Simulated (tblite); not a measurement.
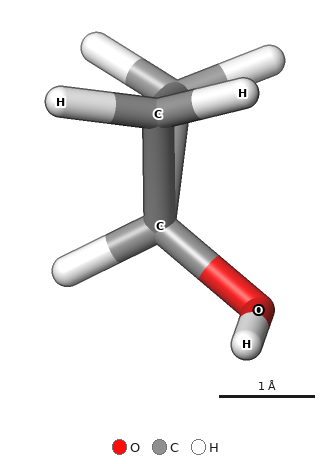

*The structure as given in the input (stick view, seen at an oblique angle).*

Bond lengths as drawn: C–C 1.46 to 1.53 Å, C–H 1.08 to 1.12 Å, C–O 1.39 Å and H–O 0.99 Å.

## Geometry relaxation of C$_{3}$H$_{6}$O (part 1 of 2)

System: C$_{3}$H$_{6}$O (cyclopropanol), SMILES OC1CC1.
Method: GFN2-xTB geometry optimisation, gas phase (tblite 0.8.0).

### Input file
```
{"job": {"kind": "relax", "xc": "GFN2-xTB", "basis": "xTB"}, "charge": 0, "multiplicity": 1}
O      1.350300    -0.951300    -0.600400
C      0.344400    -0.539200     0.261500
C     -1.024700    -0.257200    -0.152500
C     -0.086000     0.909000     0.042300
H      2.133300    -0.376500    -0.418200
H      0.428500    -0.927700     1.305200
H     -1.849400    -0.290400     0.573600
H     -1.359400    -0.411900    -1.187900
H      0.185400     1.397700    -0.886800
H     -0.104500     1.457000     1.018100
```

The first line tells a small driver script what to run in tblite; the rest is the geometry in Å.

Machine: 1 CPU thread, shared host.

Command:
```bash
OMP_NUM_THREADS=1 python <driver script> task.json out
```

### The program's output
```
step      E/eV     max force
  0    -367.21497    2.112
  1    -367.34097    1.012
  2    -367.39735    0.822
  3    -367.44734    0.684
  4    -367.47561    0.617
  5    -367.51801    0.584
  6    -367.53722    0.390
  7    -367.54897    0.355
  8    -367.55879    0.285
  9    -367.56724    0.294
 10    -367.57291    0.209
 11    -367.57626    0.182
 12    -367.57906    0.157
 13    -367.58258    0.170
 14    -367.58587    0.161
 15    -367.58790    0.111
 16    -367.58900    0.096
 17    -367.58989    0.095
 18    -367.59082    0.080
 19    -367.59161    0.069
 20    -367.59203    0.047
 21    -367.59220    0.032
 22    -367.59229    0.026
 23    -367.59235    0.022
 24    -367.59240    0.024
 25    -367.59244    0.017
 26    -367.59248    0.016
 27    -367.59252    0.016
 28    -367.59254    0.014
 29    -367.59256    0.015
 30    -367.59258    0.014
 31    -367.59261    0.017
 32    -367.59264    0.019
 33    -367.59268    0.019
 34    -367.59272    0.018
 35    -367.59276    0.018
 36    -367.59280    0.016
 37    -367.59282    0.014
 38    -367.59284    0.012
 39    -367.59285    0.012
 40    -367.59288    0.018
 41    -367.59292    0.019
 42    -367.59295    0.012
 43    -367.59296    0.005
```

### Trajectory as extended XYZ (Å, eV, eV/Å), 44 frames, from step=0 to step=43
```
10
Properties=species:S:1:pos:R:3:forces:R:3 step=0 energy=-367.21497
O     1.3503   -0.9513   -0.6004    0.6640  -0.1870   0.0240
C     0.3444   -0.5392    0.2615    0.9160   0.5030   0.5670
C    -1.0247   -0.2572   -0.1525   -1.8000   0.8330  -0.7270
C    -0.0860    0.9090    0.0423   -0.1390  -0.3520   1.6620
H     2.1333   -0.3765   -0.4182   -0.7290  -0.6790  -0.2710
H     0.4285   -0.9277    1.3052    0.2690   0.4490  -0.6650
H    -1.8494   -0.2904    0.5736    0.5220  -0.5440  -0.3460
H    -1.3594   -0.4119   -1.1879    0.2650  -0.1020   0.5760
H     0.1854    1.3977   -0.8868    0.3680   0.0710   0.5980
H    -0.1045    1.4570    1.0181   -0.3360   0.0060  -1.4160
10
Properties=species:S:1:pos:R:3:forces:R:3 step=1 energy=-367.34097
O     1.3598   -0.9540   -0.6001   -0.0950  -0.4450   0.0500
C     0.3575   -0.5320    0.2696   -0.1650   0.5780  -0.1550
C    -1.0505   -0.2453   -0.1629    0.2110   0.6800   0.1450
C    -0.0880    0.9039    0.0661   -0.0720  -0.4740   0.0650
H     2.1229   -0.3862   -0.4220   -0.0610  -0.2280  -0.1730
H     0.4323   -0.9213    1.2957    0.2630   0.2650  -0.3080
H    -1.8420   -0.2982    0.5686    0.0260  -0.5310  -0.0220
H    -1.3556   -0.4134   -1.1797    0.0260  -0.1080  -0.0620
H     0.1907    1.3987   -0.8783    0.2520  -0.1320   0.9710
H    -0.1093    1.4571    0.9979   -0.3840   0.3930  -0.5110
10
Properties=species:S:1:pos:R:3:forces:R:3 step=2 energy=-367.39735
O     1.3611   -0.9627   -0.5991   -0.3530  -0.3650   0.0980
C     0.3586   -0.5195    0.2694   -0.0780   0.0220  -0.2230
C    -1.0548   -0.2295   -0.1636    0.2410   0.1860   0.0910
C    -0.0899    0.8939    0.0747    0.0560   0.1800  -0.2940
H     2.1185   -0.3933   -0.4263    0.1120  -0.1320  -0.1700
H     0.4382   -0.9146    1.2873    0.2200   0.2080  -0.1530
H    -1.8392   -0.3101    0.5667   -0.0910  -0.4700   0.0680
H    -1.3540   -0.4158   -1.1782    0.0110  -0.0500  -0.0940
H     0.1968    1.3967   -0.8584    0.2640  -0.0900   0.7730
H    -0.1176    1.4641    0.9824   -0.3820   0.5100  -0.0970
10
Properties=species:S:1:pos:R:3:forces:R:3 step=3 energy=-367.44734
O     1.3553   -0.9787   -0.5957   -0.1990  -0.1180   0.0450
C     0.3615   -0.5092    0.2659   -0.2230  -0.2490  -0.1920
C    -1.0591   -0.2113   -0.1649    0.2780  -0.3070   0.0770
C    -0.0901    0.8914    0.0795    0.0030   0.3680  -0.0640
H     2.1157   -0.4042   -0.4347    0.0400  -0.2330  -0.2260
H     0.4489   -0.9029    1.2750    0.1520   0.1100   0.1020
H    -1.8376   -0.3324    0.5658   -0.0960  -0.3370   0.0710
H    -1.3515   -0.4190   -1.1772   -0.0020   0.0170  -0.1170
H     0.2093    1.3934   -0.8229    0.3920   0.2150   0.0490
H    -0.1345    1.4822    0.9642   -0.3440   0.5330   0.2560
10
Properties=species:S:1:pos:R:3:forces:R:3 step=4 energy=-367.47561
O     1.3505   -0.9891   -0.5934   -0.1770  -0.0440  -0.0440
C     0.3592   -0.5066    0.2614   -0.1310  -0.2640  -0.0010
C    -1.0581   -0.2059   -0.1647    0.0930  -0.4510   0.0160
C    -0.0909    0.8946    0.0840   -0.0370   0.3390   0.0610
H     2.1135   -0.4153   -0.4436    0.0410  -0.2300  -0.2180
H     0.4575   -0.8944    1.2699    0.0920   0.0630   0.1830
H    -1.8377   -0.3506    0.5660   -0.0030  -0.2380  -0.0050
H    -1.3500   -0.4205   -1.1782    0.0150   0.0610  -0.0600
H     0.2234    1.3961   -0.8036    0.4040   0.3320  -0.2600
H    -0.1498    1.5009    0.9573   -0.2980   0.4300   0.3280
10
Properties=species:S:1:pos:R:3:forces:R:3 step=5 energy=-367.51801
O     1.3383   -1.0080   -0.5914   -0.0910   0.1150  -0.1590
C     0.3533   -0.5059    0.2557    0.0740  -0.0810   0.2960
C    -1.0557   -0.2058   -0.1641   -0.0860  -0.3890  -0.0510
C    -0.0936    0.9049    0.0939   -0.0950   0.1910   0.0910
H     2.1108   -0.4389   -0.4632   -0.0340  -0.2570  -0.1960
H     0.4738   -0.8786    1.2651   -0.0100  -0.0250   0.2880
H    -1.8366   -0.3862    0.5652    0.1210  -0.0710  -0.1110
H    -1.3468   -0.4215   -1.1807    0.0440   0.0980   0.0100
H     0.2563    1.4084   -0.7775    0.2710   0.3200  -0.4060
H    -0.1820    1.5410    0.9520   -0.1930   0.0980   0.2380
10
Properties=species:S:1:pos:R:3:forces:R:3 step=6 energy=-367.53722
O     1.3298   -1.0159   -0.5932   -0.1430   0.1370  -0.1590
C     0.3507   -0.5063    0.2575    0.1790   0.1070   0.3300
C    -1.0538   -0.2120   -0.1639   -0.0460  -0.1560  -0.0590
C    -0.0967    0.9134    0.0989   -0.0850   0.0650   0.0150
H     2.1091   -0.4557   -0.4770   -0.0130  -0.2090  -0.1600
H     0.4822   -0.8711    1.2681   -0.0470  -0.0570   0.2940
H    -1.8344   -0.4062    0.5631    0.1270   0.0000  -0.1210
H    -1.3446   -0.4204   -1.1825    0.0630   0.0740   0.0220
H     0.2778    1.4199   -0.7697    0.0910   0.1710  -0.2300
H    -0.2024    1.5637    0.9537   -0.1270  -0.1330   0.0690
10
Properties=species:S:1:pos:R:3:forces:R:3 step=7 energy=-367.54897
O     1.3215   -1.0175   -0.5970   -0.1670   0.1300  -0.0990
C     0.3519   -0.5046    0.2638    0.1580   0.2160   0.2340
C    -1.0514   -0.2186   -0.1642    0.0620   0.0610  -0.0240
C    -0.0998    0.9197    0.1002   -0.0340  -0.0340  -0.0460
H     2.1086   -0.4686   -0.4876    0.0060  -0.1710  -0.1350
H     0.4858   -0.8683    1.2760   -0.0450  -0.0440   0.2300
H    -1.8314   -0.4170    0.5601    0.0850   0.0240  -0.0890
H    -1.3423   -0.4184   -1.1837    0.0850   0.0260   0.0060
H     0.2910    1.4290   -0.7695   -0.0560   0.0290  -0.0190
H    -0.2160    1.5736    0.9568   -0.0920  -0.2380  -0.0580
10
Properties=species:S:1:pos:R:3:forces:R:3 step=8 energy=-367.55879
O     1.3115   -1.0155   -0.6020   -0.1640   0.0980  -0.0210
C     0.3557   -0.4994    0.2733    0.0840   0.2110   0.0980
C    -1.0476   -0.2231   -0.1647    0.1280   0.1910   0.0160
C    -0.1027    0.9244    0.0997    0.0310  -0.0660  -0.0600
H     2.1086   -0.4817   -0.4984    0.0310  -0.1310  -0.1120
H     0.4873   -0.8674    1.2874   -0.0270   0.0040   0.1140
H    -1.8276   -0.4241    0.5562    0.0340   0.0410  -0.0480
H    -1.3389   -0.4163   -1.1847    0.1160  -0.0260  -0.0080
H     0.2994    1.4367   -0.7706   -0.1570  -0.0750   0.1410
H    -0.2279    1.5758    0.9589   -0.0740  -0.2480  -0.1200
10
Properties=species:S:1:pos:R:3:forces:R:3 step=9 energy=-367.56724
O     1.2996   -1.0115   -0.6068   -0.1070   0.0530   0.0400
C     0.3610   -0.4913    0.2840   -0.0110   0.1140  -0.0290
C    -1.0425   -0.2240   -0.1651    0.1250   0.2050   0.0430
C    -0.1046    0.9277    0.0986    0.0740  -0.0510  -0.0340
H     2.1091   -0.4962   -0.5104    0.0390  -0.1000  -0.0880
H     0.4881   -0.8664    1.2996   -0.0020   0.0630  -0.0110
H    -1.8234   -0.4294    0.5516   -0.0100   0.0650  -0.0110
H    -1.3332   -0.4149   -1.1855    0.1510  -0.0670  -0.0130
H     0.3039    1.4424   -0.7697   -0.1910  -0.1110   0.1940
H    -0.2401    1.5729    0.9586   -0.0660  -0.1700  -0.0910
10
Properties=species:S:1:pos:R:3:forces:R:3 step=10 energy=-367.57291
O     1.2895   -1.0079   -0.6096   -0.0390  -0.0040   0.0440
C     0.3650   -0.4837    0.2916   -0.0600  -0.0050  -0.0860
C    -1.0381   -0.2210   -0.1651    0.0570   0.1110   0.0380
C    -0.1047    0.9294    0.0984    0.0650  -0.0090   0.0170
H     2.1097   -0.5090   -0.5209    0.0380  -0.0730  -0.0640
H     0.4888   -0.8641    1.3078    0.0170   0.1010  -0.0800
H    -1.8202   -0.4323    0.5478   -0.0330   0.0910   0.0070
H    -1.3261   -0.4151   -1.1860    0.1710  -0.0800  -0.0070
H     0.3042    1.4449   -0.7656   -0.1530  -0.0710   0.1240
H    -0.2505    1.5682    0.9565   -0.0610  -0.0600   0.0060
10
Properties=species:S:1:pos:R:3:forces:R:3 step=11 energy=-367.57626
O     1.2830   -1.0064   -0.6106    0.0160  -0.0490   0.0080
C     0.3666   -0.4792    0.2948   -0.0560  -0.0700  -0.0780
C    -1.0354   -0.2171   -0.1647   -0.0130   0.0020   0.0170
C    -0.1038    0.9302    0.0995    0.0210   0.0190   0.0610
H     2.1106   -0.5185   -0.5286    0.0250  -0.0560  -0.0410
H     0.4899   -0.8604    1.3107    0.0250   0.1000  -0.0810
H    -1.8186   -0.4330    0.5454   -0.0410   0.1080   0.0100
H    -1.3185   -0.4168   -1.1861    0.1670  -0.0730  -0.0040
H     0.3023    1.4454   -0.7604   -0.0910   0.0000   0.0130
H    -0.2583    1.5651    0.9549   -0.0520   0.0180   0.0940
10
Properties=species:S:1:pos:R:3:forces:R:3 step=12 energy=-367.57906
O     1.2781   -1.0066   -0.6113    0.0520  -0.0800  -0.0330
C     0.3669   -0.4768    0.2958   -0.0200  -0.0830  -0.0450
C    -1.0337   -0.2138   -0.1641   -0.0610  -0.0770  -0.0040
C    -0.1028    0.9311    0.1017   -0.0290   0.0330   0.0790
H     2.1116   -0.5272   -0.5356    0.0020  -0.0420  -0.0190
H     0.4915   -0.8553    1.3113    0.0300   0.0770  -0.0490
H    -1.8182   -0.4318    0.5438   -0.0470   0.1120   0.0070
H    -1.3092   -0.4196   -1.1863    0.1430  -0.0590  -0.0050
H     0.2994    1.4460   -0.7557   -0.0370   0.0640  -0.0730
H    -0.2659    1.5635    0.9554   -0.0330   0.0550   0.1430
10
Properties=species:S:1:pos:R:3:forces:R:3 step=13 energy=-367.58258
O     1.2728   -1.0084   -0.6129    0.0720  -0.1000  -0.0690
C     0.3667   -0.4751    0.2960    0.0360  -0.0560   0.0000
C    -1.0319   -0.2111   -0.1632   -0.0850  -0.1250  -0.0240
C    -0.1023    0.9327    0.1056   -0.0790   0.0370   0.0650
H     2.1131   -0.5391   -0.5448   -0.0300  -0.0260   0.0100
H     0.4940   -0.8475    1.3115    0.0410   0.0320   0.0010
H    -1.8188   -0.4276    0.5419   -0.0580   0.0950  -0.0020
H    -1.2943   -0.4244   -1.1869    0.0940  -0.0390  -0.0110
H     0.2944    1.4479   -0.7513    0.0070   0.1200  -0.1200
H    -0.2759    1.5620    0.9591    0.0010   0.0630   0.1500
10
Properties=species:S:1:pos:R:3:forces:R:3 step=14 energy=-367.58587
O     1.2685   -1.0114   -0.6158    0.0520  -0.0960  -0.0650
C     0.3670   -0.4743    0.2959    0.0750  -0.0010   0.0300
C    -1.0306   -0.2106   -0.1624   -0.0640  -0.1110  -0.0260
C    -0.1029    0.9350    0.1097   -0.0960   0.0260   0.0140
H     2.1144   -0.5512   -0.5537   -0.0500  -0.0110   0.0340
H     0.4970   -0.8394    1.3121    0.0570  -0.0120   0.0370
H    -1.8210   -0.4204    0.5401   -0.0660   0.0560  -0.0180
H    -1.2773   -0.4302   -1.1880    0.0330  -0.0230  -0.0160
H     0.2881    1.4516   -0.7493    0.0180   0.1360  -0.0850
H    -0.2854    1.5604    0.9662    0.0410   0.0350   0.0950
10
Properties=species:S:1:pos:R:3:forces:R:3 step=15 energy=-367.58790
O     1.2667   -1.0146   -0.6186    0.0070  -0.0660  -0.0240
C     0.3681   -0.4741    0.2960    0.0630   0.0400   0.0290
C    -1.0300   -0.2122   -0.1619   -0.0160  -0.0530  -0.0070
C    -0.1048    0.9367    0.1117   -0.0690   0.0070  -0.0350
H     2.1146   -0.5584   -0.5581   -0.0440  -0.0030   0.0390
H     0.4997   -0.8348    1.3132    0.0690  -0.0280   0.0340
H    -1.8241   -0.4137    0.5388   -0.0610   0.0150  -0.0340
H    -1.2658   -0.4345   -1.1892   -0.0100  -0.0180  -0.0150
H     0.2831    1.4560   -0.7499   -0.0010   0.1110  -0.0050
H    -0.2897    1.5589    0.9729    0.0620  -0.0040   0.0170
10
Properties=species:S:1:pos:R:3:forces:R:3 step=16 energy=-367.58900
O     1.2663   -1.0172   -0.6202   -0.0250  -0.0300   0.0190
C     0.3695   -0.4736    0.2963    0.0230   0.0440   0.0150
C    -1.0299   -0.2143   -0.1617    0.0190  -0.0030   0.0080
C    -0.1069    0.9377    0.1116   -0.0250  -0.0040  -0.0520
H     2.1140   -0.5611   -0.5589   -0.0300  -0.0050   0.0310
H     0.5020   -0.8335    1.3143    0.0720  -0.0190   0.0120
H    -1.8269   -0.4097    0.5377   -0.0480  -0.0110  -0.0430
H    -1.2610   -0.4368   -1.1900   -0.0250  -0.0200  -0.0070
H     0.2803    1.4600   -0.7509   -0.0230   0.0780   0.0510
H    -0.2898    1.5578    0.9767    0.0620  -0.0300  -0.0340
10
Properties=species:S:1:pos:R:3:forces:R:3 step=17 energy=-367.58989
O     1.2658   -1.0196   -0.6209   -0.0410   0.0060   0.0490
C     0.3710   -0.4726    0.2968   -0.0200   0.0250   0.0000
C    -1.0298   -0.2161   -0.1615    0.0330   0.0290   0.0120
C    -0.1089    0.9383    0.1107    0.0190  -0.0090  -0.0460
H     2.1128   -0.5629   -0.5586   -0.0140  -0.0110   0.0180
H     0.5052   -0.8331    1.3152    0.0650   0.0000  -0.0100
H    -1.8298   -0.4072    0.5361   -0.0300  -0.0250  -0.0470
H    -1.2584   -0.4388   -1.1907   -0.0260  -0.0220   0.0060
H     0.2782    1.4646   -0.7507   -0.0370   0.0490   0.0730
H    -0.2883    1.5567    0.9786    0.0510  -0.0420  -0.0560
10
Properties=species:S:1:pos:R:3:forces:R:3 step=18 energy=-367.59082
O     1.2644   -1.0225   -0.6208   -0.0420   0.0340   0.0590
C     0.3724   -0.4709    0.2975   -0.0550  -0.0080  -0.0110
C    -1.0295   -0.2174   -0.1612    0.0280   0.0440   0.0080
C    -0.1109    0.9389    0.1093    0.0550  -0.0100  -0.0240
H     2.1111   -0.5657   -0.5584    0.0020  -0.0160   0.0050
H     0.5103   -0.8322    1.3159    0.0480   0.0230  -0.0230
H    -1.8334   -0.4055    0.5331   -0.0090  -0.0320  -0.0450
H    -1.2557   -0.4414   -1.1912   -0.0200  -0.0200   0.0190
H     0.2756    1.4710   -0.7489   -0.0380   0.0250   0.0600
H    -0.2864    1.5551    0.9795    0.0310  -0.0400  -0.0500
10
Properties=species:S:1:pos:R:3:forces:R:3 step=19 energy=-367.59161
O     1.2619   -1.0250   -0.6199   -0.0270   0.0390   0.0390
C     0.3730   -0.4693    0.2983   -0.0590  -0.0330  -0.0120
C    -1.0290   -0.2177   -0.1610    0.0070   0.0380  -0.0010
C    -0.1119    0.9395    0.1083    0.0630  -0.0070   0.0020
H     2.1094   -0.5698   -0.5589    0.0110  -0.0160   0.0000
H     0.5163   -0.8303    1.3162    0.0240   0.0380  -0.0180
H    -1.8369   -0.4049    0.5293    0.0080  -0.0300  -0.0340
H    -1.2527   -0.4445   -1.1913   -0.0140  -0.0150   0.0230
H     0.2728    1.4779   -0.7456   -0.0250   0.0120   0.0180
H    -0.2851    1.5533    0.9795    0.0110  -0.0260  -0.0180
10
Properties=species:S:1:pos:R:3:forces:R:3 step=20 energy=-367.59203
O     1.2596   -1.0261   -0.6189   -0.0060   0.0220   0.0040
C     0.3725   -0.4686    0.2988   -0.0330  -0.0330  -0.0060
C    -1.0287   -0.2170   -0.1609   -0.0100   0.0200  -0.0080
C    -0.1114    0.9398    0.1080    0.0410  -0.0020   0.0150
H     2.1086   -0.5733   -0.5599    0.0090  -0.0120   0.0040
H     0.5204   -0.8280    1.3162    0.0050   0.0380  -0.0010
H    -1.8387   -0.4052    0.5263    0.0100  -0.0230  -0.0200
H    -1.2504   -0.4468   -1.1910   -0.0110  -0.0080   0.0150
H     0.2709    1.4825   -0.7430   -0.0070   0.0080  -0.0170
H    -0.2850    1.5520    0.9793    0.0020  -0.0110   0.0140
10
Properties=species:S:1:pos:R:3:forces:R:3 step=21 energy=-367.59220
O     1.2585   -1.0261   -0.6186    0.0040   0.0030  -0.0160
C     0.3718   -0.4688    0.2989   -0.0060  -0.0170  -0.0030
C    -1.0286   -0.2162   -0.1610   -0.0130   0.0080  -0.0080
C    -0.1105    0.9399    0.1082    0.0160   0.0020   0.0130
H     2.1085   -0.5751   -0.5604    0.0040  -0.0070   0.0100
H     0.5220   -0.8263    1.3163   -0.0040   0.0300   0.0110
H    -1.8392   -0.4057    0.5249    0.0040  -0.0170  -0.0090
H    -1.2495   -0.4478   -1.1906   -0.0100  -0.0030   0.0040
H     0.2700    1.4842   -0.7422    0.0020   0.0060  -0.0250
H    -0.2852    1.5513    0.9795    0.0030  -0.0050   0.0240
10
Properties=species:S:1:pos:R:3:forces:R:3 step=22 energy=-367.59229
O     1.2581   -1.0259   -0.6187    0.0060  -0.0070  -0.0220
C     0.3712   -0.4693    0.2988    0.0100   0.0000  -0.0030
C    -1.0287   -0.2157   -0.1612   -0.0080   0.0020  -0.0050
C    -0.1097    0.9399    0.1085   -0.0020   0.0040   0.0050
H     2.1086   -0.5759   -0.5604    0.0010  -0.0060   0.0130
H     0.5225   -0.8250    1.3165   -0.0060   0.0220   0.0120
H    -1.8392   -0.4063    0.5241   -0.0010  -0.0130  -0.0020
H    -1.2495   -0.4483   -1.1904   -0.0090   0.0010  -0.0040
H     0.2695    1.4849   -0.7424    0.0030   0.0010  -0.0160
H    -0.2851    1.5508    0.9800    0.0060  -0.0040   0.0210
10
Properties=species:S:1:pos:R:3:forces:R:3 step=23 energy=-367.59235
O     1.2580   -1.0257   -0.6192    0.0030  -0.0100  -0.0170
C     0.3710   -0.4697    0.2986    0.0160   0.0140  -0.0050
C    -1.0289   -0.2153   -0.1614    0.0000  -0.0020   0.0000
C    -0.1091    0.9400    0.1086   -0.0130   0.0040  -0.0030
H     2.1088   -0.5762   -0.5598    0.0000  -0.0060   0.0130
H     0.5226   -0.8238    1.3169   -0.0060   0.0160   0.0060
H    -1.8393   -0.4068    0.5236   -0.0030  -0.0090   0.0030
H    -1.2498   -0.4485   -1.1903   -0.0070   0.0050  -0.0080
H     0.2692    1.4853   -0.7430    0.0010  -0.0050  -0.0020
H    -0.2847    1.5503    0.9809    0.0090  -0.0050   0.0120
```

The GFN2-xTB geometry optimisation behind this (10 atoms in its input) took 0.09 s on one thread of Arm Neoverse V2. The machine was shared with other jobs, which can slow a run.
